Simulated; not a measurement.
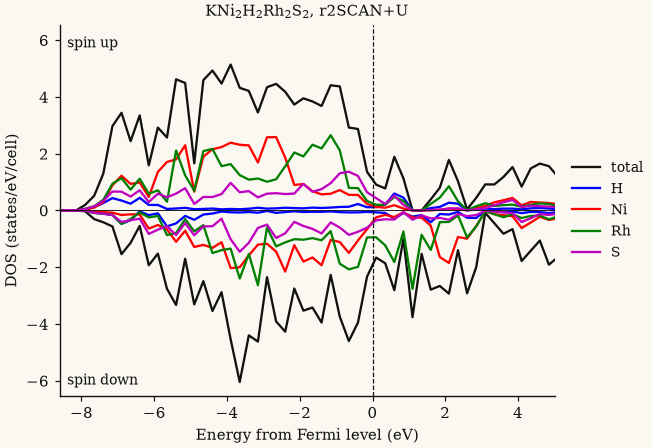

Density of states. Energies are counted from the Fermi level. The partial curves are projected on Löwdin-orthogonalised atomic shells. Spin-down states are drawn negative.

Structure: KNi₂H₂Rh₂S₂ (interface cell), 9 atoms in the cell; a = 3.36 Å, b = 3.56 Å, c = 11.01 Å, α = 88.57°, β = 90.52°, γ = 90.44°.

Computed with an electronic-structure code: DFT with r2SCAN, PAW plane waves, U = 2.73 eV, J = 0.67 eV on Rh d; U = 4.28 eV, J = 0.56 eV on Ni d, spin-polarised, 5×5×2 k mesh, Fermi-Dirac smearing of 0.1 eV.

What is the density of states at the Fermi level?

It is a metal. The density of states at the Fermi level is about 3.1 per eV and cell (mean within 0.25 eV), or 0.35 per atom.

How spin-polarised are the states at the Fermi level?

At the Fermi level spin up gives about 1.1 and spin down about 2 states per eV, a polarisation (up − down)/(up + down) of about −0.3.

What do the unequal spin channels mean for the moment?

The two spin channels differ: the cell has a net moment of 4.6 μB, with spin up in the majority.

Which states dominate at the Fermi level?

By projected weight, the states within 0.3 eV of the Fermi level are Rh (40 %), S (35 %) and Ni (20 %).

This magnetic state lies 5 meV an atom above the lowest one found. The atoms aren't at rest in this cell (largest force 3.9 eV/Å), so the relaxed material can differ.

Cost: the run behind this (9 atoms in its input) took 84 s on 2 threads (processor not recorded). The program was a development build.
